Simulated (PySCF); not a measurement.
**Single-point calculation of NH$_{3}$O**

System: NH$_{3}$O (hydroxylamine), multiplicity 3.
Method: CCSD(T)/def2-TZVPP, UHF (PySCF 2.14.0).

The geometry is that of the parent species in another charge or spin state. The geometry comes from this level: PBE0-D4/def2-TZVP.

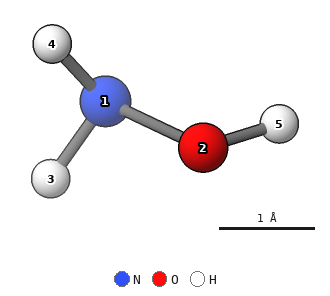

Fig. 1: The input geometry (ball-and-stick view, seen at a tilt; atoms are numbered from 1 in the order of the input).

**Input file (input.py)**
```python
from pyscf import gto, cc

molecule = gto.Mole()
molecule.atom = '''
N       -0.165120      -0.361290      -0.321170
O        0.364460       0.666040       0.508060
H       -0.162690      -1.190020       0.266770
H       -1.141650      -0.109840      -0.446210
H        1.105010       0.995100      -0.007440
'''
molecule.max_memory = 1860
molecule.charge = 0
molecule.verbose = 3
molecule.spin = 2
molecule.basis = 'def2-tzvpp'
molecule.build()

mf = molecule.UHF()
mf.conv_tol = 1e-10
mf.kernel()
if not mf.converged:
    mf = mf.newton().run(mf.mo_coeff, mf.mo_occ)

mycc = cc.CCSD(mf, frozen=2)
mycc.kernel()
e_t = mycc.ccsd_t()
energy = mycc.e_tot + e_t
print('Final energy', energy)
```

Run on 1 thread of Arm Neoverse V2, 24 GiB of memory available, shared host.

Run as:
```bash
OMP_NUM_THREADS=1 python input.py
```

**What the program printed**
```
WARN: HOMO 0.0881312614401802 >= LUMO -0.282249679972665

WARN: HOMO -0.121222663435404 >= LUMO -0.162550044922924

converged SCF energy = -130.803870773507  <S^2> = 2.0224546  2S+1 = 3.0149326
E(UCCSD) = -131.2706750393466  E_corr = -0.4668042658400701
UCCSD(T) correction = -0.018041929926969
Final energy -131.28871696927354
```

**Results in brief**

```json
{"quantity": "outcome", "value": "converged"}
{"quantity": "total energy", "value": "−131.288717 hartree"}
{"quantity": "SCF energy", "value": "−130.803871 hartree"}
{"quantity": "correlation energy", "value": "−0.484846 hartree"}
{"quantity": "(T) correction", "value": "−0.018042 hartree"}
{"quantity": "basis functions", "value": "104"}
{"quantity": "T1 diagnostic", "value": "0.077"}
{"quantity": "⟨S²⟩", "value": "2.022"}
{"quantity": "wall time", "value": "3.9 min"}
{"quantity": "peak memory", "value": "4.9 GiB"}
```

**Remarks**

Further notes kept with the run: large T1 diagnostic.
